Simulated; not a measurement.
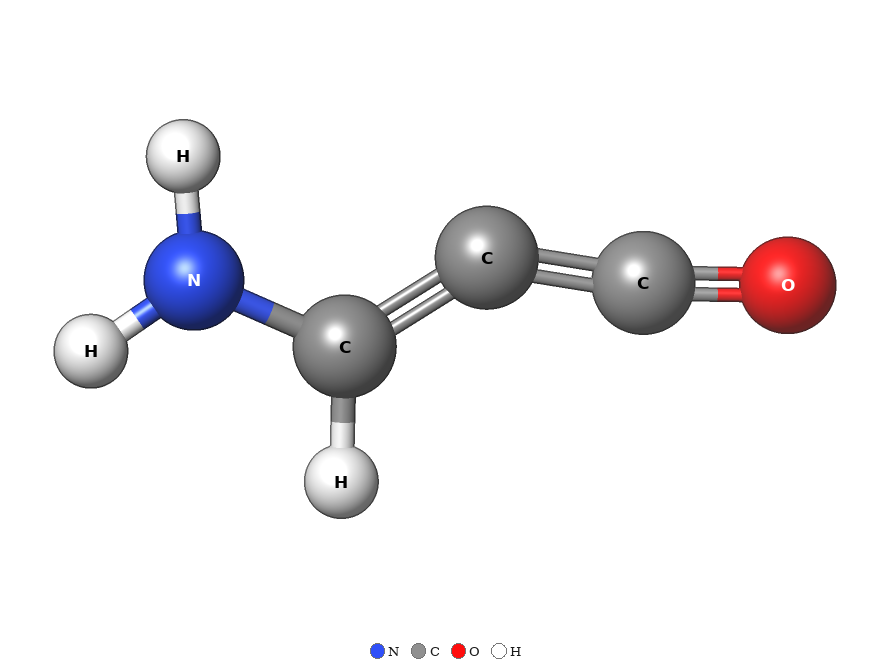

The picture shows the input geometry.

The calculation was set up as follows.

```yaml
crystal:
  periodic: [false, false, false]
  atoms:
    - {symbol: N, position_ang: [0.355653, -0.173223, 1.496802]}
    - {symbol: C, position_ang: [0.140511, -0.396220, 0.194987]}
    - {symbol: C, position_ang: [-0.250532, 0.549098, -0.676562]}
    - {symbol: C, position_ang: [-0.528356, 0.650642, -1.926383]}
    - {symbol: O, position_ang: [-0.810404, 0.903079, -3.029852]}
    - {symbol: H, position_ang: [0.222783, 0.751898, 1.869339]}
    - {symbol: H, position_ang: [0.647342, -0.908756, 2.113228]}
    - {symbol: H, position_ang: [0.315201, -1.433615, -0.097359]}
basis:
  gaussian: {orbitals: def2-SVP}
hamiltonian: {xc: {name: BLYP}}
md: {timestep: 0.5 fs, n_steps: 20, ensemble: nvt_nose_hoover, temperature: 1500, initial_velocities: maxwell_boltzmann, seed: 186}
```

Command:

```sh
dft run in.yaml --threads 2 --pin off --events-out ev --progress --plain --max-ram 4352MiB
```

Result (its end):

```
mean field -6687.99797337 eV, -245.7793922334 hartree, gradient 1.9e-5 eV, S^2 0.000000; 1 other end points of the search recorded, 0 dependent functions left out
the calculation of the forces begins
reference -6687.99823922 eV, -245.7794020033 hartree; 18, 18 occupied and 67, 67 virtual orbitals, 963 factors
md step    20: t =    10.00 fs  T =   845.2 K  F+E_penalty+E_count = -6687.99797337 eV  E_kin = 0.655470 eV  conserved = -6687.34430714 eV  (31 SCF iters)
Total energy: -6687.99823922 eV, -245.7794020033 hartree
Atom 0 at     0.367584    -0.225487     1.585008 Å, force    -0.792269     3.224908    -3.091703 eV/Å
Atom 1 at     0.182860    -0.416682     0.240756 Å, force    -0.825706     1.832359    -0.118830 eV/Å
Atom 2 at    -0.230825     0.587840    -0.678382 Å, force     0.573516    -1.587404     0.045996 eV/Å
Atom 3 at    -0.506505     0.631391    -1.991578 Å, force    -0.513606     0.640092    -0.064701 eV/Å
Atom 4 at    -0.870316     0.942774    -3.107021 Å, force     0.816931    -0.693776     1.957414 eV/Å
Atom 5 at     0.138877     0.743166     1.727901 Å, force     0.007829     0.938480     1.201274 eV/Å
Atom 6 at     0.511216    -0.792756     2.359439 Å, force     0.401921    -2.008385     1.414347 eV/Å
Atom 7 at     0.320547    -1.433107     0.050161 Å, force     0.331384    -2.346274    -1.343797 eV/Å
Dipole moment:     0.262549    -0.491235     1.008240 e Å
```

Self-consistency was reached.

The run behind this (8 atoms in its input) took 25 s on 2 threads of Arm Neoverse V1. The host was shared with other jobs. The program was a development build.
